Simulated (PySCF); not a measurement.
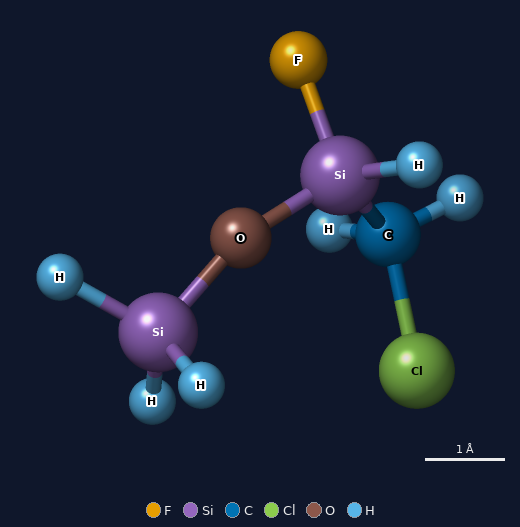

**Figure 1.** The structure (ball-and-stick view, seen at a tilt).

## NMR shielding calculation of CH6ClFOSi2

- system: CH6ClFOSi2
- method: GIAO mPW1PW91/pcSseg-1 NMR shielding, non-relativistic, gas phase (PySCF 2.14.0)

Some settings of this run were made unusual or wrong on purpose. The geometry comes from this level: GFN2-xTB.

## Input file
```
{"job": {"kind": "nmr", "xc": "mPW1PW91", "basis": "pcSseg-1", "pop": false, "scf": {"level_shift": 0.9, "max_cycle": 86}}, "charge": 0, "multiplicity": 1}
F      0.964798     2.244438    -0.538720
Si     0.687731     0.947212     0.369818
C      1.876750    -0.390533    -0.277234
Cl     1.495838    -1.975524     0.450987
O     -0.832296     0.538464     0.105674
Si    -2.196945    -0.342357    -0.090963
H      0.879876     1.318540     1.753635
H      1.803858    -0.521635    -1.356330
H      2.914358    -0.180449    -0.028053
H     -1.837897    -1.557075    -0.817143
H     -2.682989    -0.622569     1.257288
H     -3.071883     0.540803    -0.854986
```

The first line tells a small driver script what to run in PySCF; the rest is the geometry in Å.

Run on 1 CPU thread, shared host.

Launch command:
```bash
OMP_NUM_THREADS=1 python <driver script> task.json out
```

## What the program printed
```
final grid: 101856 points
cycle   1  E = -1255.7406528669  dE =  6.740e-01  |g| = 1.089e+00  |ddm| = 2.955e+00
cycle   2  E = -1255.9935229076  dE = -2.529e-01  |g| = 4.648e-01  |ddm| = 8.168e-01
cycle   3  E = -1256.0283420318  dE = -3.482e-02  |g| = 1.700e-01  |ddm| = 2.915e-01
cycle   4  E = -1256.0361190292  dE = -7.777e-03  |g| = 7.020e-02  |ddm| = 1.634e-01
cycle   5  E = -1256.0379751510  dE = -1.856e-03  |g| = 3.444e-02  |ddm| = 9.137e-02
cycle   6  E = -1256.0385575983  dE = -5.824e-04  |g| = 1.964e-02  |ddm| = 5.724e-02
cycle   7  E = -1256.0387662403  dE = -2.086e-04  |g| = 1.226e-02  |ddm| = 3.598e-02
cycle   8  E = -1256.0388510948  dE = -8.485e-05  |g| = 7.563e-03  |ddm| = 2.301e-02
cycle   9  E = -1256.0388858463  dE = -3.475e-05  |g| = 4.834e-03  |ddm| = 1.496e-02
cycle  10  E = -1256.0389005860  dE = -1.474e-05  |g| = 3.170e-03  |ddm| = 9.742e-03
cycle  11  E = -1256.0389069634  dE = -6.377e-06  |g| = 2.121e-03  |ddm| = 6.341e-03
cycle  12  E = -1256.0389098152  dE = -2.852e-06  |g| = 1.413e-03  |ddm| = 4.205e-03
cycle  13  E = -1256.0389110799  dE = -1.265e-06  |g| = 9.660e-04  |ddm| = 2.781e-03
cycle  14  E = -1256.0389116589  dE = -5.790e-07  |g| = 6.642e-04  |ddm| = 1.862e-03
cycle  15  E = -1256.0389119309  dE = -2.720e-07  |g| = 4.462e-04  |ddm| = 1.265e-03
cycle  16  E = -1256.0389120552  dE = -1.243e-07  |g| = 3.104e-04  |ddm| = 8.540e-04
cycle  17  E = -1256.0389121141  dE = -5.895e-08  |g| = 2.151e-04  |ddm| = 5.827e-04
cycle  18  E = -1256.0389121422  dE = -2.803e-08  |g| = 1.496e-04  |ddm| = 3.990e-04
cycle  19  E = -1256.0389121556  dE = -1.345e-08  |g| = 1.042e-04  |ddm| = 2.741e-04
cycle  20  E = -1256.0389121621  dE = -6.499e-09  |g| = 7.257e-05  |ddm| = 1.890e-04
cycle  21  E = -1256.0389121653  dE = -3.150e-09  |g| = 5.072e-05  |ddm| = 1.306e-04
cycle  22  E = -1256.0389121668  dE = -1.531e-09  |g| = 3.552e-05  |ddm| = 9.069e-05
cycle  23  E = -1256.0389121676  dE = -7.587e-10  |g| = 2.498e-05  |ddm| = 6.302e-05
level shift removed, Fock matrix diagonalised once more
converged SCF energy = -1256.0389121676

GIAO shielding tensors (ppm)
atom      isotropic    diamagn.    paramagn.     s11        s22        s33       span
  0 F      329.397     468.903    -139.506    264.894    342.443    380.855    115.961
  1 Si     384.057     878.352    -494.295    369.248    389.110    393.813     24.565
  2 C      152.985     254.792    -101.807    132.907    143.244    182.804     49.897
  3 Cl     963.142    1148.020    -184.878    862.865    920.642   1105.919    243.055
  4 O      295.169     398.104    -102.935    256.919    286.452    342.137     85.218
  5 Si     386.222     879.165    -492.944    352.334    358.049    448.282     95.948
  6 H       27.003      29.065      -2.061     23.778     24.216     33.016      9.238
  7 H       28.661      31.162      -2.501     23.532     27.377     35.073     11.541
  8 H       28.917      29.057      -0.139     22.719     27.954     36.079     13.360
  9 H       26.472      29.764      -3.292     22.409     26.403     30.602      8.193
 10 H       26.570      28.818      -2.248     23.263     24.853     31.594      8.331
 11 H       26.609      28.559      -1.949     22.888     24.927     32.014      9.126
```

## Outcome

| quantity | value |
| --- | --- |
| outcome | converged |
| total energy | −1256.038912 hartree |
| HOMO | −8.30 eV |
| LUMO | 0.17 eV |
| dipole moment | 0.42 D |
| isotropic shielding, F | 329.4 ppm |
| isotropic shielding, Si | 384.1 to 386.2 ppm |
| isotropic shielding, C | 153.0 ppm |
| isotropic shielding, Cl | 963.1 ppm |
| isotropic shielding, O | 295.2 ppm |
| wall time | 17 s |
| peak memory | 0.72 GiB |

Some settings of this run were drawn to be unusual or wrong. It converged; results that depend on the unusual settings are not reference values.

Hardware: one thread of Intel Xeon 6975P-C. The machine was shared with other jobs.
